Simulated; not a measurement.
Run report: C$_{5}$H$_{15}$Al, nudged elastic band (part 1 of 2)

C$_{5}$H$_{15}$Al, computed with RKS PBE/6-31G*.

It belongs to a series of runs on one base structure; here: band between the two ends. Figures and captions count atoms from 1; the log counts them from 0 in places.

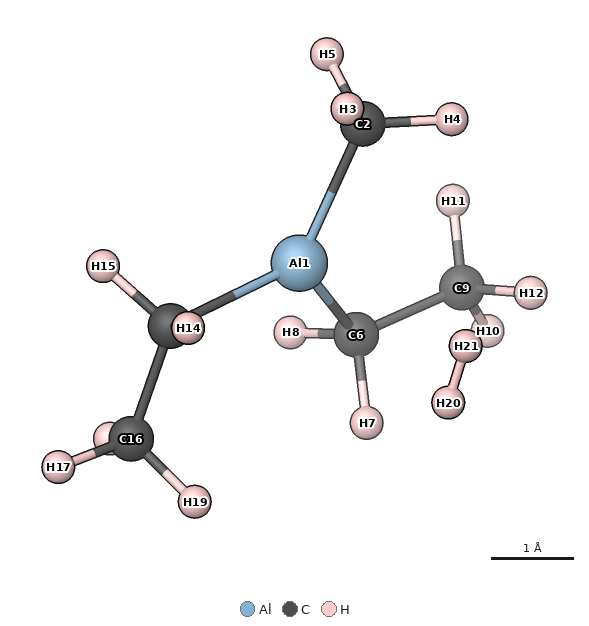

**Figure 1.** The input geometry (ball-and-stick view, seen at a tilt; atoms are numbered from 1 in the order of the input). Sticks mark near contacts.

### Input file
```yaml
crystal:
  periodic: [false, false, false]
  atoms:
    - { symbol: Al, position_ang: [-0.063369, 0.319166, 0.115931] }
    - { symbol: C, position_ang: [-0.159328, 0.609248, 2.076765] }
    - { symbol: H, position_ang: [-1.081134, 0.202265, 2.52891] }
    - { symbol: H, position_ang: [0.703065, 0.171761, 2.611533] }
    - { symbol: H, position_ang: [-0.147257, 1.692618, 2.30744] }
    - { symbol: C, position_ang: [1.689484, 0.359246, -0.83097] }
    - { symbol: H, position_ang: [1.730892, -0.505874, -1.525607] }
    - { symbol: H, position_ang: [1.683445, 1.241266, -1.507267] }
    - { symbol: C, position_ang: [2.954976, 0.390433, 0.048782] }
    - { symbol: H, position_ang: [3.885468, 0.428138, -0.549281] }
    - { symbol: H, position_ang: [2.96524, 1.269332, 0.719249] }
    - { symbol: H, position_ang: [3.024794, -0.502741, 0.696982] }
    - { symbol: C, position_ang: [-1.746764, 0.120159, -0.931614] }
    - { symbol: H, position_ang: [-2.382365, -0.638881, -0.430976] }
    - { symbol: H, position_ang: [-2.319734, 1.065066, -0.818243] }
    - { symbol: C, position_ang: [-1.601165, -0.21933, -2.427831] }
    - { symbol: H, position_ang: [-2.577855, -0.287705, -2.943822] }
    - { symbol: H, position_ang: [-1.005246, 0.541046, -2.963956] }
    - { symbol: H, position_ang: [-1.089137, -1.186891, -2.579646] }
    - { symbol: H, position_ang: [0.245499, -2.597223, 0.298081] }
    - { symbol: H, position_ang: [0.183591, -2.387999, 1.01844] }
basis:
  gaussian: { orbitals: "6-31G*" }
hamiltonian:
  xc: pbe
neb:
  order_check: false
  images: 5
  f_tol: 0.03
  max_iterations: 60
  final_atoms:
    - { symbol: Al, position_ang: [0.26279988, -0.95821879, -0.50090313] }
    - { symbol: C, position_ang: [-0.18088091, -0.3756069, 2.47344053] }
    - { symbol: H, position_ang: [-1.1579308, 0.12520296, 2.41317549] }
    - { symbol: H, position_ang: [0.1234108, -0.48386443, 3.52581018] }
    - { symbol: H, position_ang: [0.5804435, 0.23439919, 1.95765229] }
    - { symbol: C, position_ang: [2.14743618, -0.32669636, -0.57706627] }
    - { symbol: H, position_ang: [2.73992551, -0.87133871, 0.18526588] }
    - { symbol: H, position_ang: [2.55469041, -0.69077642, -1.54523572] }
    - { symbol: C, position_ang: [2.38948728, 1.1907199, -0.45896364] }
    - { symbol: H, position_ang: [3.45750908, 1.45657595, -0.5731631] }
    - { symbol: H, position_ang: [1.82898413, 1.75588816, -1.22539847] }
    - { symbol: H, position_ang: [2.06619111, 1.58320849, 0.52336254] }
    - { symbol: C, position_ang: [-1.29081535, 0.19472548, -0.96598727] }
    - { symbol: H, position_ang: [-2.14995424, -0.06374381, -0.31685505] }
    - { symbol: H, position_ang: [-1.06396825, 1.25861386, -0.76253139] }
    - { symbol: C, position_ang: [-1.70771666, 0.02947753, -2.44657966] }
    - { symbol: H, position_ang: [-2.59022763, 0.6459527, -2.70261977] }
    - { symbol: H, position_ang: [-0.90012605, 0.32922167, -3.13981072] }
    - { symbol: H, position_ang: [-1.96958719, -1.01738107, -2.68668386] }
    - { symbol: H, position_ang: [0.00946787, -2.54467559, -0.30209232] }
    - { symbol: H, position_ang: [-0.25603867, -1.38858379, 2.03808348] }
  initial_path:
    images:
      - { positions_ang: [[-0.063369, 0.319166, 0.115931], [-0.159328, 0.609248, 2.076765], [-1.081134, 0.202265, 2.52891], [0.703065, 0.171761, 2.611533], [-0.147257, 1.692618, 2.30744], [1.689484, 0.359246, -0.83097], [1.730892, -0.505874, -1.525607], [1.683445, 1.241266, -1.507267], [2.954976, 0.390433, 0.048782], [3.885468, 0.428138, -0.549281], [2.96524, 1.269332, 0.719249], [3.024794, -0.502741, 0.696982], [-1.746764, 0.120159, -0.931614], [-2.382365, -0.638881, -0.430976], [-2.319734, 1.065066, -0.818243], [-1.601165, -0.21933, -2.427831], [-2.577855, -0.287705, -2.943822], [-1.005246, 0.541046, -2.963956], [-1.089137, -1.186891, -2.579646], [0.245499, -2.597223, 0.298081], [0.183591, -2.387999, 1.01844]] }
      - { positions_ang: [[-0.04273443, 0.21606208, 0.07680143], [-0.11129736, 0.43153322, 2.15702844], [-1.0610509, 0.06491832, 2.58274274], [0.71571257, -0.09673884, 2.64534949], [-0.02231425, 1.49626677, 2.4250608], [1.69639339, 0.22624346, -0.8790784], [1.82973783, -0.70207057, -1.38825576], [1.65096817, 0.97477727, -1.66071331], [2.89281974, 0.49583881, -0.02730845], [3.81837295, 0.31331569, -0.40123163], [2.98078553, 1.40000324, 0.24922454], [2.81104668, -0.02819987, 0.74440184], [-1.73165916, 0.08117773, -0.9533367], [-2.34652237, -0.73033079, -0.5355535], [-2.31187878, 1.00964998, -0.78561841], [-1.53928517, -0.13733144, -2.44838388], [-2.49606455, -0.27758192, -2.97816788], [-1.03734279, 0.70995666, -2.90617489], [-0.92730688, -1.02239126, -2.62729998], [0.07517996, -2.30433048, 0.40975436], [0.04953984, -2.03766807, 1.21365913]] }
      - { positions_ang: [[-0.02209987, 0.11295816, 0.03767187], [-0.06326672, 0.25381844, 2.23729188], [-1.04096779, -0.07242836, 2.63657548], [0.72836014, -0.36523868, 2.67916598], [0.10262849, 1.29991554, 2.54268161], [1.70330278, 0.09324092, -0.9271868], [1.92858367, -0.89826714, -1.25090452], [1.61849135, 0.70828854, -1.81415961], [2.83066347, 0.60124462, -0.10339889], [3.75127789, 0.19849338, -0.25318226], [2.99633105, 1.53067449, -0.22079992], [2.59729936, 0.44634125, 0.79182168], [-1.71655433, 0.04219646, -0.97505941], [-2.31067975, -0.82178057, -0.64013099], [-2.30402356, 0.95423396, -0.75299381], [-1.47740534, -0.05533288, -2.46893676], [-2.4142741, -0.26745885, -3.01251376], [-1.06943958, 0.87886732, -2.84839378], [-0.76547676, -0.85789152, -2.67495397], [-0.09513909, -2.01143795, 0.52142773], [-0.08451133, -1.68733714, 1.40887825]] }
      - { positions_ang: [[-0.0014653, 0.00985424, -0.0014577], [-0.01523608, 0.07610366, 2.31755532], [-1.02088469, -0.20977504, 2.69040822], [0.74100771, -0.63373852, 2.71298246], [0.22757124, 1.10356431, 2.66030241], [1.71021217, -0.03976161, -0.97529521], [2.0274295, -1.09446371, -1.11355328], [1.58601452, 0.44179981, -1.96760592], [2.76850721, 0.70665043, -0.17948934], [3.68418284, 0.08367107, -0.10513288], [3.01187658, 1.66134573, -0.69082438], [2.38355205, 0.92088238, 0.83924152], [-1.70144949, 0.00321519, -0.99678211], [-2.27483712, -0.91323036, -0.74470849], [-2.29616835, 0.89881795, -0.72036922], [-1.41552551, 0.02666569, -2.48948964], [-2.33248365, -0.25733577, -3.04685964], [-1.10153636, 1.04777797, -2.79061267], [-0.60364664, -0.69339178, -2.72260795], [-0.26545813, -1.71854543, 0.63310109], [-0.21856249, -1.33700621, 1.60409738]] }
      - { positions_ang: [[0.08662309, -0.31283677, -0.16793951], [-0.07045102, -0.07446652, 2.36951706], [-1.06656672, -0.09811571, 2.59799731], [0.53514208, -0.58378049, 2.98392504], [0.34519532, 0.8138426, 2.4260857], [1.85595351, -0.13540653, -0.84255223], [2.26492817, -1.02008871, -0.68061356], [1.90890649, 0.0642744, -1.82681585], [2.64216723, 0.86800692, -0.27264744], [3.60862492, 0.54130603, -0.26114296], [2.6175791, 1.69285988, -0.86901575], [2.27776507, 1.14165775, 0.73394853], [-1.56457145, 0.06705196, -0.98651716], [-2.23320949, -0.63006818, -0.60209068], [-1.88543498, 1.01874992, -0.73442328], [-1.51292256, 0.02760297, -2.47518631], [-2.41839831, 0.04376038, -2.93211302], [-1.03439959, 0.80825921, -2.90701202], [-1.05896016, -0.80138821, -2.71063325], [-0.17381613, -1.99392215, 0.32136996], [-0.23105455, -1.35419874, 1.74875942]] }
      - { positions_ang: [[0.17471149, -0.63552778, -0.33442132], [-0.12566597, -0.22503671, 2.42147879], [-1.11224876, 0.01354362, 2.5055864], [0.32927644, -0.53382246, 3.25486761], [0.46281941, 0.52412089, 2.19186899], [2.00169485, -0.23105144, -0.70980925], [2.50242684, -0.94571371, -0.24767384], [2.23179845, -0.31325101, -1.68602579], [2.51582726, 1.02936341, -0.36580554], [3.533067, 0.99894099, -0.41715303], [2.22328161, 1.72437402, -1.04720711], [2.17197809, 1.36243312, 0.62865554], [-1.4276934, 0.13088872, -0.97625222], [-2.19158186, -0.34690599, -0.45947287], [-1.47470162, 1.13868189, -0.74847733], [-1.61031961, 0.02854025, -2.46088299], [-2.50431297, 0.34485654, -2.8173664], [-0.96726282, 0.56874044, -3.02341137], [-1.51427367, -0.90938464, -2.69865856], [-0.08217413, -2.26929887, 0.00963882], [-0.24354661, -1.37139126, 1.89342145]] }
      - { positions_ang: [[0.26279988, -0.95821879, -0.50090313], [-0.18088091, -0.3756069, 2.47344053], [-1.1579308, 0.12520296, 2.41317549], [0.1234108, -0.48386443, 3.52581018], [0.5804435, 0.23439919, 1.95765229], [2.14743618, -0.32669636, -0.57706627], [2.73992551, -0.87133871, 0.18526588], [2.55469041, -0.69077642, -1.54523572], [2.38948728, 1.1907199, -0.45896364], [3.45750908, 1.45657595, -0.5731631], [1.82898413, 1.75588816, -1.22539847], [2.06619111, 1.58320849, 0.52336254], [-1.29081535, 0.19472548, -0.96598727], [-2.14995424, -0.06374381, -0.31685505], [-1.06396825, 1.25861386, -0.76253139], [-1.70771666, 0.02947753, -2.44657966], [-2.59022763, 0.6459527, -2.70261977], [-0.90012605, 0.32922167, -3.13981072], [-1.96958719, -1.01738107, -2.68668386], [0.00946787, -2.54467559, -0.30209232], [-0.25603867, -1.38858379, 2.03808348]] }
```

Command:
```bash
dft run input.yaml --threads 4 --pin off --max-ram 5120MiB --backend cpu --events-out ev --progress --plain --runs-dir out
```

### Output
```
Engine: dft, aarch64-unknown-linux-gnu
Functional definition: PBE
  parameter kappa = 0.804
  parameter beta = 0.06672455060314922
  exchange = pbe_x(kappa = kappa, mu = beta*pi^2/3)
  correlation = pbe_c(beta = beta)
1715 factors; their error is unknown
mean field evaluation 1: about -11992.1841 eV, gradient 9.4e1 eV
mean field evaluation 2: about -11964.3595 eV, gradient 1.3e2 eV
mean field evaluation 4: about -12013.8328 eV, gradient 6.4e0 eV
mean field evaluation 8: about -12013.9340 eV, gradient 9.7e-2 eV
mean field evaluation 16: about -12013.8329 eV, gradient 4.4e-4 eV
mean field -12013.83292071 eV, -441.5002165676 hartree, gradient 2.1e-5 eV, S^2 0.000000; 0 other end points of the search recorded, 0 dependent functions left out
the calculation of the forces begins
reference -12013.83295898 eV, -441.5002179742 hartree; 29, 29 occupied and 95, 95 virtual orbitals, 1715 factors
1715 factors; their error is unknown
mean field evaluation 32: about -12014.2142 eV, gradient 1.3e-2 eV
mean field -12014.21423445 eV, -441.5142295890 hartree, gradient 1.6e-5 eV, S^2 0.000000; 0 other end points of the search recorded, 0 dependent functions left out
[... from here on the field's lines of each further geometry are left out, up to the last ...]
NEB iter   1: max|band force component| = 8.490e0 eV/Å  barrier→ = 5.2258 eV  barrier← = 5.6071 eV  Δτ_max = 0.2000 Å  (206 SCF iters)
NEB iter   2: max|band force component| = 2.447e0 eV/Å  barrier→ = 1.4586 eV  barrier← = 1.8399 eV  Δτ_max = 0.2000 Å  (136 SCF iters)
NEB iter   3: max|band force component| = 1.506e0 eV/Å  barrier→ = 0.8766 eV  barrier← = 1.2579 eV  Δτ_max = 0.1999 Å  (139 SCF iters)
NEB iter   4: max|band force component| = 9.980e-1 eV/Å  barrier→ = 0.6261 eV  barrier← = 1.0074 eV  Δτ_max = 0.1997 Å  (136 SCF iters)
NEB iter   5: max|band force component| = 4.792e-1 eV/Å  barrier→ = 0.3832 eV  barrier← = 0.7645 eV  CI = image 3  Δτ_max = 0.1993 Å  (139 SCF iters)
NEB iter   6: max|band force component| = 9.744e-1 eV/Å  barrier→ = 0.6627 eV  barrier← = 1.0440 eV  CI = image 3  Δτ_max = 0.0998 Å  (135 SCF iters)
NEB iter   7: max|band force component| = 8.970e-1 eV/Å  barrier→ = 0.7575 eV  barrier← = 1.1388 eV  CI = image 3  Δτ_max = 0.1951 Å  (140 SCF iters)
NEB iter   8: max|band force component| = 7.153e-1 eV/Å  barrier→ = 0.7209 eV  barrier← = 1.1022 eV  CI = image 3  Δτ_max = 0.2000 Å  (139 SCF iters)
NEB iter   9: max|band force component| = 5.607e-1 eV/Å  barrier→ = 0.9458 eV  barrier← = 1.3271 eV  CI = image 3  Δτ_max = 0.2000 Å  (137 SCF iters)
NEB iter  10: max|band force component| = 4.565e-1 eV/Å  barrier→ = 1.1137 eV  barrier← = 1.4950 eV  CI = image 3  Δτ_max = 0.1965 Å  (136 SCF iters)
NEB iter  11: max|band force component| = 2.711e-1 eV/Å  barrier→ = 1.0627 eV  barrier← = 1.4440 eV  CI = image 3  Δτ_max = 0.1510 Å  (137 SCF iters)
NEB iter  12: max|band force component| = 2.371e-1 eV/Å  barrier→ = 1.0197 eV  barrier← = 1.4010 eV  CI = image 3  Δτ_max = 0.2000 Å  (139 SCF iters)
NEB iter  13: max|band force component| = 1.745e-1 eV/Å  barrier→ = 0.9923 eV  barrier← = 1.3736 eV  CI = image 3  Δτ_max = 0.2000 Å  (140 SCF iters)
NEB iter  14: max|band force component| = 1.975e-1 eV/Å  barrier→ = 0.9820 eV  barrier← = 1.3633 eV  CI = image 3  Δτ_max = 0.0543 Å  (138 SCF iters)
NEB iter  15: max|band force component| = 9.643e-2 eV/Å  barrier→ = 0.9745 eV  barrier← = 1.3558 eV  CI = image 3  Δτ_max = 0.0612 Å  (142 SCF iters)
NEB iter  16: max|band force component| = 6.330e-2 eV/Å  barrier→ = 0.9721 eV  barrier← = 1.3534 eV  CI = image 3  Δτ_max = 0.0240 Å  (142 SCF iters)
NEB iter  17: max|band force component| = 2.165e-2 eV/Å  barrier→ = 0.9711 eV  barrier← = 1.3524 eV  CI = image 3  Δτ_max = 0.0518 Å  (145 SCF iters)
NEB iter  18: max|band force component| = 2.968e-2 eV/Å  barrier→ = 0.9705 eV  barrier← = 1.3518 eV  CI = image 3  Δτ_max = 0.0224 Å  (150 SCF iters)
NEB iter  19: max|band force component| = 4.319e-2 eV/Å  barrier→ = 0.9703 eV  barrier← = 1.3516 eV  CI = image 3  Δτ_max = 0.0112 Å  (30 SCF iters)
NEB iter  20: max|band force component| = 4.281e-2 eV/Å  barrier→ = 0.9701 eV  barrier← = 1.3514 eV  CI = image 3  Δτ_max = 0.0112 Å  (129 SCF iters)
NEB iter  21: max|band force component| = 4.290e-2 eV/Å  barrier→ = 0.9699 eV  barrier← = 1.3512 eV  CI = image 3  Δτ_max = 0.0224 Å  (138 SCF iters)
NEB iter  22: max|band force component| = 4.046e-2 eV/Å  barrier→ = 0.9697 eV  barrier← = 1.3510 eV  CI = image 3  Δτ_max = 0.0448 Å  (144 SCF iters)
NEB iter  23: max|band force component| = 3.384e-2 eV/Å  barrier→ = 0.9693 eV  barrier← = 1.3506 eV  CI = image 3  Δτ_max = 0.0448 Å  (143 SCF iters)
NEB iter  24: max|band force component| = 6.619e-2 eV/Å  barrier→ = 0.9697 eV  barrier← = 1.3510 eV  CI = image 3  Δτ_max = 0.0224 Å  (143 SCF iters)
NEB iter  25: max|band force component| = 4.463e-2 eV/Å  barrier→ = 0.9690 eV  barrier← = 1.3503 eV  CI = image 3  Δτ_max = 0.0448 Å  (143 SCF iters)
NEB iter  26: max|band force component| = 3.822e-2 eV/Å  barrier→ = 0.9688 eV  barrier← = 1.3501 eV  CI = image 3  Δτ_max = 0.0610 Å  (143 SCF iters)
the calculation of the forces begins
reference -12014.20374394 eV, -441.5138440699 hartree; 29, 29 occupied and 95, 95 virtual orbitals, 1715 factors
1715 factors; their error is unknown
mean field evaluation 1184: about -12012.8642 eV, gradient 1.4e-2 eV
mean field -12012.86421755 eV, -441.4646173830 hartree, gradient 3.8e-5 eV, S^2 0.000000; 1 other end points of the search recorded, 0 dependent functions left out
the calculation of the forces begins
reference -12012.86425640 eV, -441.4646188108 hartree; 29, 29 occupied and 95, 95 virtual orbitals, 1715 factors
NEB iter  27: max|band force component| = 1.640e-2 eV/Å  barrier→ = 0.9687 eV  barrier← = 1.3500 eV  CI = image 3  Δτ_max = 0.0000 Å  (296 SCF iters)
```

The PBE/6-31G* path search behind this (21 atoms in its input) needed 4.4 min of wall time on 4 threads of Arm Neoverse V2, with a peak memory of 0.2 GiB. The host was shared, so the time is rough. The program was a development build.
